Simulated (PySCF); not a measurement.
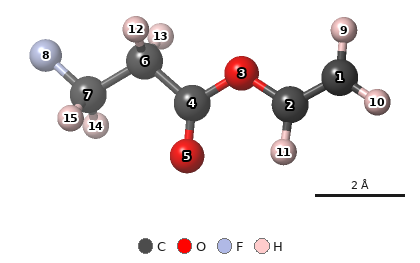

*The input geometry (ball-and-stick view, seen at a tilt; atoms are numbered from 1 in the order of the input).*

**C5H7FO2: spin–spin coupling calculation**

C5H7FO2, SMILES C=COC(=O)CCF, computed with BHandHLYP/aug-cc-pVDZ indirect spin-spin coupling, non-relativistic, gas phase (PySCF 2.14.0).

The geometry comes from this level: GFN2-xTB. It belongs to a series of runs on one base structure; here: BHandHLYP/aug-cc-pVDZ; conv 1e-06; aux def2-universal-jkfit. Figures and captions count atoms from 1; the log counts them from 0 in places.

**The input**
```
{"job": {"kind": "j", "xc": "BHandHLYP", "basis": "aug-cc-pVDZ", "scf": {"conv": 1e-06, "aux": "def2-universal-jkfit"}}, "charge": 0, "multiplicity": 1}
C      3.304800     0.449585     0.217565
C      2.191098    -0.202342    -0.053663
O      0.958259     0.378216     0.156801
C     -0.142688    -0.334191    -0.133043
O     -0.133823    -1.453331    -0.568448
C     -1.381704     0.474897     0.167080
C     -2.638395    -0.319260    -0.161377
F     -3.750081     0.435385     0.115690
H      3.288513     1.451183     0.608080
H      4.260052    -0.009746     0.050887
H      2.150564    -1.209600    -0.447705
H     -1.374586     0.756301     1.222759
H     -1.352652     1.397866    -0.416745
H     -2.679209    -0.578758    -1.223198
H     -2.704562    -1.228215     0.443404
```

The first line tells a small driver script what to run in PySCF; the rest is the geometry in Å.

Launch command:
```bash
OMP_NUM_THREADS=1 python <driver script> task.json out
```

**Log**
```
final grid: 127664 points
cycle   1  E = -444.6649435549  dE =  1.477e+00  |g| = 9.364e-01  |ddm| = 1.039e+01
cycle   2  E = -444.5483903456  dE =  1.166e-01  |g| = 1.270e+00  |ddm| = 3.121e+00
cycle   3  E = -444.8360289618  dE = -2.876e-01  |g| = 1.503e-01  |ddm| = 1.749e+00
cycle   4  E = -444.8395326550  dE = -3.504e-03  |g| = 7.479e-02  |ddm| = 2.740e-01
cycle   5  E = -444.8405494519  dE = -1.017e-03  |g| = 1.074e-02  |ddm| = 1.135e-01
cycle   6  E = -444.8405758404  dE = -2.639e-05  |g| = 3.958e-03  |ddm| = 3.201e-02
cycle   7  E = -444.8405797526  dE = -3.912e-06  |g| = 1.197e-03  |ddm| = 1.015e-02
cycle   8  E = -444.8405801761  dE = -4.235e-07  |g| = 5.882e-04  |ddm| = 3.418e-03
converged SCF energy = -444.8405801761

Indirect spin-spin couplings (Hz)
  i      j    bonds     total        FC       PSO       DSO        SD
  0 C    1 C    1    175.598   183.947    -8.527     0.178         -
  0 C    2 O    2     -9.929   -10.720     0.775     0.015         -
  0 C    3 C    3      3.336     3.069     0.360    -0.093         -
  0 C    4 O    4     -0.256    -0.290    -0.007     0.041         -
  0 C    5 C    4     -0.443    -0.450     0.063    -0.055         -
  0 C    8 H    1    172.729   171.804     0.273     0.652         -
  0 C    9 H    1    181.836   180.974     0.250     0.612         -
  0 C   10 H    2     -0.411     0.924    -0.790    -0.545         -
  0 C   11 H    5      0.317     0.384     0.090    -0.156         -
  0 C   12 H    5      0.315     0.382     0.090    -0.157         -
  1 C    2 O    1      0.858    -1.210     2.223    -0.155         -
  1 C    3 C    2     -3.247    -3.080    -0.159    -0.008         -
  1 C    4 O    3     -2.601    -2.877     0.285    -0.009         -
  1 C    5 C    3      1.517     1.519     0.076    -0.079         -
  1 C    6 C    4      0.388     0.405     0.032    -0.049         -
  1 C    7 F    5      0.618     0.690     0.056    -0.194     0.066
  1 C    8 H    2    -11.585    -9.772    -1.354    -0.458         -
  1 C    9 H    2      1.279     3.020    -1.301    -0.440         -
  1 C   10 H    1    204.264   203.553    -0.359     1.069         -
  1 C   11 H    4     -0.555    -0.435     0.139    -0.258         -
  1 C   12 H    4     -0.547    -0.427     0.139    -0.258         -
  2 O    3 C    1      9.795     4.332     5.657    -0.194         -
  2 O    5 C    2    -14.973   -15.366     0.420    -0.027         -
  2 O    6 C    3     -2.987    -3.002    -0.010     0.025         -
  2 O    7 F    4     -3.807    -3.317    -0.343     0.103    -0.250
  2 O    8 H    3     -2.209    -2.400     0.248    -0.057         -
  2 O    9 H    3     -8.788    -9.078     0.023     0.268         -
  2 O   10 H    2     -1.535    -1.671     0.013     0.123         -
  2 O   11 H    3     -0.156    -0.177     0.112    -0.091         -
  2 O   12 H    3     -0.172    -0.192     0.113    -0.092         -
  2 O   13 H    4      0.293     0.222    -0.048     0.119         -
  2 O   14 H    4      0.291     0.220    -0.049     0.120         -
  3 C    4 O    1      1.758   -10.709    12.599    -0.132         -
  3 C    5 C    1    127.513   128.701    -1.532     0.344         -
  3 C    6 C    2     -1.481    -1.528    -0.048     0.095         -
  3 C    7 F    3     18.742    19.155    -0.471    -0.172     0.230
  3 C    8 H    4     -0.538    -0.486     0.230    -0.281         -
  3 C    9 H    4      0.235     0.326     0.240    -0.332         -
  3 C   10 H    3      3.034     3.403    -0.505     0.136         -
  3 C   11 H    2     -8.685    -8.750    -0.154     0.219         -
  3 C   12 H    2     -8.696    -8.760    -0.155     0.219         -
  3 C   13 H    3      0.399     0.472    -0.262     0.189         -
  3 C   14 H    3      0.386     0.460    -0.261     0.187         -
  4 O    5 C    2     -1.314    -2.451     1.111     0.025         -
  4 O    6 C    3     -1.453    -1.557     0.131    -0.027         -
  4 O    7 F    4      0.330     0.163     0.059     0.131    -0.024
  4 O   10 H    4      0.510     0.286     0.470    -0.245         -
  4 O   11 H    3     -2.313    -2.593     0.041     0.239         -
  4 O   12 H    3     -2.315    -2.598     0.042     0.240         -
  5 C    6 C    1     96.795    97.164    -0.633     0.264         -
  5 C    7 F    2     20.335    22.382    -2.384     0.009     0.329
  5 C    8 H    5      0.319     0.330     0.088    -0.099         -
  5 C    9 H    5      0.575     0.636     0.180    -0.242         -
  5 C   10 H    4     -0.388    -0.279     0.192    -0.301         -
  5 C   11 H    1    148.992   147.367     0.580     1.045         -
  5 C   12 H    1    148.850   147.225     0.579     1.046         -
  5 C   13 H    2     -3.502    -3.422    -0.029    -0.051         -
  5 C   14 H    2     -3.508    -3.428    -0.028    -0.052         -
  6 C    7 F    1   -125.508  -170.603    26.288     0.781    18.026
  6 C   11 H    2     -7.392    -7.266    -0.107    -0.018         -
  6 C   12 H    2     -7.391    -7.267    -0.107    -0.017         -
  6 C   13 H    1    165.987   165.324    -0.412     1.075         -
  6 C   14 H    1    166.018   165.355    -0.412     1.075         -
  7 F   10 H    6     -0.387    -0.103     0.443    -0.752     0.025
  7 F   11 H    3      4.961     4.728     0.778    -0.088    -0.458
  7 F   12 H    3      5.059     4.829     0.773    -0.081    -0.462
  7 F   13 H    2     35.648    31.329     8.639    -1.117    -3.203
  7 F   14 H    2     35.642    31.317     8.644    -1.118    -3.201
  8 H    9 H    2     -5.182    -4.319     2.803    -3.666         -
  8 H   10 H    3     11.546    12.964     1.816    -3.234         -
  8 H   11 H    6     -0.202    -0.187     0.092    -0.106         -
  8 H   12 H    6     -0.200    -0.186     0.092    -0.106         -
  8 H   13 H    7     -0.160    -0.008     0.446    -0.597         -
  8 H   14 H    7     -0.160    -0.008     0.446    -0.597         -
  9 H   10 H    3      6.414     6.710     0.341    -0.636         -
  9 H   11 H    6     -0.452    -0.210     0.601    -0.843         -
  9 H   12 H    6     -0.451    -0.208     0.601    -0.844         -
  9 H   13 H    7     -0.182    -0.015     0.453    -0.620         -
  9 H   14 H    7     -0.182    -0.015     0.454    -0.621         -
 10 H   11 H    5     -0.151     0.173     0.869    -1.193         -
 10 H   12 H    5     -0.153     0.171     0.869    -1.193         -
 11 H   12 H    2    -17.921   -17.666     1.425    -1.680         -
 11 H   13 H    3      9.462    10.336     1.828    -2.702         -
 11 H   14 H    3      4.249     4.245     0.162    -0.157         -
 12 H   13 H    3      4.217     4.214     0.164    -0.161         -
 12 H   14 H    3      9.441    10.315     1.828    -2.702         -
 13 H   14 H    2    -11.093   -10.568     1.429    -1.953         -
```

**Summary**

| quantity | value |
| --- | --- |
| outcome | converged |
| total energy | −444.840580 hartree |
| HOMO | −8.66 eV |
| LUMO | 0.17 eV |
| dipole moment | 1.94 D |
| hardware | 1 CPU thread, shared host |
| wall time | 90 s |
| peak memory | 1 GiB |

Settings chosen away from the usual ones: BHandHLYP/aug-cc-pVDZ; conv 1e-06; aux def2-universal-jkfit.

Hardware used: one thread of Arm Neoverse N1. The machine was shared with other jobs.
